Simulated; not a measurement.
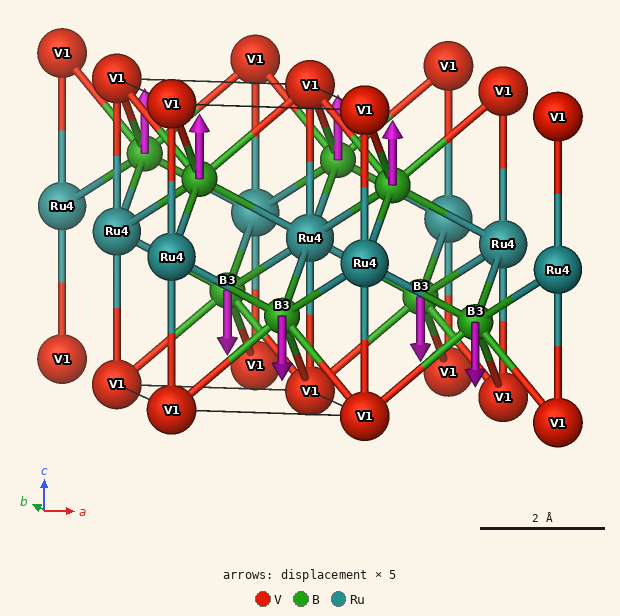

This is a relaxation of a crystal of VB₂Ru (a generated structure, set up in P-3m1) (coarse preliminary run). The starting structure is drawn; purple arrows show the displacements (the part carried along by the change of the cell is left out), 5 times their true length.

A ball-and-stick model of the cell of the calculation, repeated 2 × 2 × 1 with one cell outlined, seen slightly off an axis.

All numbers below come from DFT PBE, scalar-relativistic, plane waves, PAW. (plane-wave cutoff 420 eV; k-point mesh 6 × 6 × 4; occupations gaussian; smearing width 0.1 eV; collinear spin; cell and atoms relaxed; force threshold 0.04 eV/Å; at most 70 steps)

> Which element moves most?

Boron: up to 0.21 Å, against 0.00 Å for ruthenium.

> What happened in the run?

The largest moves relative to the cell, 0.21 Å, are those of B atoms. Ru and V stay in place. Cell: a = b 3.237 → 2.835 Å (−12.4 %), c 5.018 → 5.902 Å (+17.6 %). Volume −9.7 %. Near-neighbour distances that change, for instance: Ru–V 2.509 → 2.951 Å, Ru–Ru 3.237 → 2.835 Å, V–V 3.237 → 2.835 Å, B–V 2.379 → 2.232 Å. Bond angles that change, for instance: B–Ru–B 81.5° → 98.7°, Ru–B–Ru 98.5° → 81.3°, B–Ru–B 98.5° → 81.3°. The space group stays P-3m1 (No. 164). The energy falls by 1.923 eV per cell of the calculation in 7 accepted moves (9 points after the start). Largest force component: 2.2 eV/Å at the start, 0.0021 eV/Å at the end. The pressure goes from −0.18 to 0.11 GPa. The SCF was repeated twice at an unchanged geometry on a basis and grid sized afresh for the cell, which shifted the energy by 24.4 meV per cell of the calculation at most. The program noted that the starting moments weren't kept. The run may lie on a higher electronic state than the lowest, so the end point isn't shown to be the ground-state structure. Cost: 51 s on 1 thread of Arm Neoverse V1, with other jobs on the host, peak memory 0.35 GiB.
